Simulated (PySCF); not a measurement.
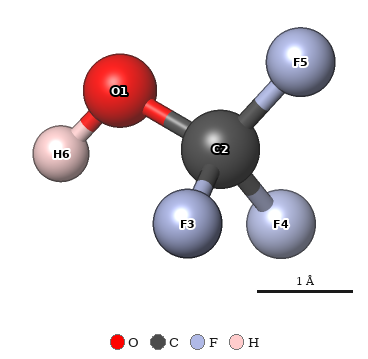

Fig. 1: The structure (ball-and-stick view, seen at a tilt; atoms are numbered from 1 in the order of the input). Bond lengths as drawn: C–F 1.32 to 1.34 Å, C–O 1.34 Å and H–O 0.96 Å.

# Two runs on CHF₃O

System: CHF₃O.
Method of the first run: GIAO wB97X-D/pcSseg-2 NMR shielding, non-relativistic, IEF-PCM chloroform (PySCF 2.14.0).

The geometry comes from this level: PBE0-D3(BJ)/def2-TZVP. Text and figures count atoms from 1; the logs count them from 0 in places.

## The input, the first run
```
{"job": {"kind": "nmr", "xc": "wB97X-D", "basis": "pcSseg-2", "pop": false, "solvent": "chloroform"}, "charge": 0, "multiplicity": 1}
O     -0.411022     1.002423     0.017456
C      0.246542    -0.160275    -0.095860
F      0.491249    -0.722952     1.095776
F     -0.438276    -1.064028    -0.809667
F      1.398316     0.066609    -0.698015
H     -1.253914     0.845735     0.457258
```

The first line tells a small driver script what to run in PySCF; the rest is the geometry in Å.

Command:
```bash
OMP_NUM_THREADS=1 python <driver script> task.json out
```

Hardware: 1 CPU thread, shared host.

## Output (the first run)
```
coarse grid: 6056 points
cycle   1  E = -413.3459636669  dE =  9.897e-01  |g| = 1.133e+00  |ddm| = 1.614e+00
cycle   2  E = -413.3251464432  dE =  2.082e-02  |g| = 1.282e+00  |ddm| = 8.713e-01
cycle   3  E = -413.5557463268  dE = -2.306e-01  |g| = 3.940e-02  |ddm| = 4.380e-01
cycle   4  E = -413.5559734252  dE = -2.271e-04  |g| = 1.653e-02  |ddm| = 2.495e-02
cycle   5  E = -413.5560077032  dE = -3.428e-05  |g| = 7.883e-03  |ddm| = 1.028e-02
cycle   6  E = -413.5560167908  dE = -9.088e-06  |g| = 1.311e-03  |ddm| = 3.435e-03
final grid: 62600 points
cycle   7  E = -413.5487346910  dE = -1.454e-04  |g| = 1.223e-02  |ddm| = 3.290e-02
cycle   8  E = -413.5487324485  dE =  2.242e-06  |g| = 1.295e-02  |ddm| = 8.091e-03
cycle   9  E = -413.5487539556  dE = -2.151e-05  |g| = 7.977e-04  |ddm| = 4.111e-03
cycle  10  E = -413.5487540586  dE = -1.030e-07  |g| = 2.526e-04  |ddm| = 4.650e-04
cycle  11  E = -413.5487540701  dE = -1.144e-08  |g| = 5.282e-05  |ddm| = 1.598e-04
cycle  12  E = -413.5487540705  dE = -4.164e-10  |g| = 2.443e-05  |ddm| = 3.569e-05
converged SCF energy = -413.5487540705

GIAO shielding tensors (ppm)
atom      isotropic    diamagn.    paramagn.     s11        s22        s33       span
  0 O      216.987     385.748    -168.760    174.537    192.501    283.924    109.387
  1 C       50.828     237.962    -187.134     42.594     51.270     58.620     16.026
  2 F      239.504     469.528    -230.024    165.500    195.609    357.402    191.903
  3 F      239.698     469.495    -229.796    165.824    196.041    357.230    191.406
  4 F      258.295     467.461    -209.166    193.684    225.062    356.140    162.456
  5 H       27.242      29.551      -2.308     20.469     22.932     38.325     17.856
```

For the second run the input was changed thus:
```diff
-"solvent": "chloroform"
```

Predict how the results change.

The total energy of the second run is 3.6 kcal/mol higher: the change of the electrostatic solvation energy at this fixed geometry, without cavity or dispersion terms. The HOMO goes from −12.41 to −12.61 eV. The LUMO goes from 2.71 to 2.05 eV. The dipole moment goes from 2.28 to 1.99 D. Of all shieldings, the largest change is that of O1, by −2.4 ppm. The reaction field of the continuum polarises the molecule further, so the dipole moment is larger in solution. The SCF takes 13 iterations against 12.

## Output (the second run)
```
coarse grid: 6056 points
cycle   1  E = -413.3356774643  dE =  9.999e-01  |g| = 1.144e+00  |ddm| = 1.614e+00
cycle   2  E = -413.3104917066  dE =  2.519e-02  |g| = 1.306e+00  |ddm| = 9.045e-01
cycle   3  E = -413.5498606102  dE = -2.394e-01  |g| = 4.164e-02  |ddm| = 4.541e-01
cycle   4  E = -413.5501017379  dE = -2.411e-04  |g| = 1.833e-02  |ddm| = 2.476e-02
cycle   5  E = -413.5501423701  dE = -4.063e-05  |g| = 8.757e-03  |ddm| = 1.097e-02
cycle   6  E = -413.5501535559  dE = -1.119e-05  |g| = 1.140e-03  |ddm| = 3.735e-03
cycle   7  E = -413.5501538521  dE = -2.962e-07  |g| = 3.458e-04  |ddm| = 1.069e-03
final grid: 62600 points
cycle   8  E = -413.5429280269  dE = -1.473e-04  |g| = 1.164e-02  |ddm| = 3.262e-02
cycle   9  E = -413.5429268971  dE =  1.130e-06  |g| = 1.201e-02  |ddm| = 7.588e-03
cycle  10  E = -413.5429450974  dE = -1.820e-05  |g| = 9.470e-04  |ddm| = 3.863e-03
cycle  11  E = -413.5429452399  dE = -1.425e-07  |g| = 2.620e-04  |ddm| = 5.053e-04
cycle  12  E = -413.5429452515  dE = -1.158e-08  |g| = 5.897e-05  |ddm| = 1.540e-04
cycle  13  E = -413.5429452520  dE = -4.877e-10  |g| = 2.087e-05  |ddm| = 3.209e-05
converged SCF energy = -413.5429452520

GIAO shielding tensors (ppm)
atom      isotropic    diamagn.    paramagn.     s11        s22        s33       span
  0 O      214.565     384.671    -170.106    175.138    188.797    279.760    104.622
  1 C       51.010     238.206    -187.196     43.882     51.995     57.152     13.269
  2 F      237.546     469.334    -231.788    164.410    192.128    356.100    191.690
  3 F      237.758     469.303    -231.545    164.761    192.576    355.936    191.175
  4 F      257.012     467.072    -210.060    192.600    224.117    354.318    161.718
  5 H       28.226      30.335      -2.110     21.640     24.198     38.838     17.198
```

## The two runs side by side

```csv
quantity,the first run,the second run
outcome,converged,converged
total energy (hartree),−413.548754,−413.542945
HOMO (eV),−12.41,−12.61
LUMO (eV),2.71,2.05
dipole moment (D),2.28,1.99
shielding of O1 (ppm),217.0,214.6
shielding of C2 (ppm),50.8,51.0
shielding of F3 (ppm),239.5,237.5
shielding of F4 (ppm),239.7,237.8
shielding of F5 (ppm),258.3,257.0
shielding of H6 (ppm),27.2,28.2
SCF iterations,12,13
basis functions,194,194
wall time (shared host),23 s,23 s
```

Hardware used for the timed runs behind this: one thread of Arm Neoverse N1. The machines were shared with other jobs.
